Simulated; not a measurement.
## BH3Br− (SMILES [BH3-]Br): methods side by side

BH3Br− has 5 atoms, charge -1, and is taken as a singlet. As SMILES, `[BH3-]Br`. The coordinates come from a GFN2-xTB relaxation.

```xyz
5

B     0.1055   -0.0473    0.1457
Br   -1.0442    0.4678   -1.4413
H     1.2341   -0.2172   -0.2603
H    -0.3525   -1.0667    0.6130
H     0.0571    0.8634    0.9429
```

Each level gives the vertical detachment energy (to the doublet neutral) (eV). The values are calculated.

```json
{"level": "SVWN5/STO-3G", "kind": "LDA", "program": "unnamed code", "value (eV)": "0.55", "less FCI/STO-3G": "+0.25", "CPU time (all runs)": "4.9 s"}
{"level": "revPBE/STO-3G", "kind": "GGA", "program": "unnamed code", "value (eV)": "0.61", "less FCI/STO-3G": "+0.31", "CPU time (all runs)": "10 s"}
{"level": "r2SCAN/STO-3G", "kind": "meta-GGA", "program": "unnamed code", "value (eV)": "0.89", "less FCI/STO-3G": "+0.59", "CPU time (all runs)": "25 s"}
{"level": "BHLYP/STO-3G", "kind": "global hybrid", "program": "unnamed code", "value (eV)": "1.10", "less FCI/STO-3G": "+0.80", "CPU time (all runs)": "31 s"}
{"level": "CAM-B3LYP/STO-3G", "kind": "range-separated hybrid", "program": "unnamed code", "value (eV)": "1.06", "less FCI/STO-3G": "+0.76", "CPU time (all runs)": "26 s"}
{"level": "B2PLYP/STO-3G", "kind": "double hybrid", "program": "unnamed code", "value (eV)": "0.80", "less FCI/STO-3G": "+0.50", "CPU time (all runs)": "40 s"}
{"level": "CCSDT/STO-3G", "kind": "coupled cluster or CI", "program": "unnamed code", "value (eV)": "0.30", "less FCI/STO-3G": "0.00", "CPU time (all runs)": "5.9 s"}
{"level": "FCI/STO-3G", "kind": "exact in the basis", "program": "unnamed code", "value (eV)": "0.30", "less FCI/STO-3G": "0.00", "CPU time (all runs)": "2.3 min"}
```

FCI/STO-3G is exact within its basis and frozen core, so for wave-function methods in that basis the difference is their error; functionals converge differently with the basis, so for them it is only a difference. All-electron rows without a relativistic Hamiltonian named are non-relativistic. Spin-orbit coupling, which can split open shells on such heavy atoms by tenths of an eV, is left out. Sets without diffuse functions describe the anion poorly. The values span 0.30 to 1.10 eV. All rows use very small basis sets, so even the best lies far from the true value. In the correlated wave-function rows the outer d shell of Br is correlated, in sets not made for it. Times are those of the runs behind each value, whatever else they computed, on shared processors: orders of magnitude only.

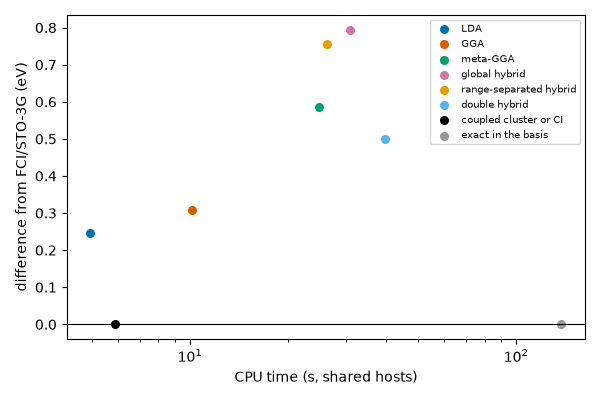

Difference from FCI/STO-3G against processor time, one point a level.

Hardware for the timed runs behind this: one thread of Arm Neoverse V1. The hosts were shared, and the program was a development build.
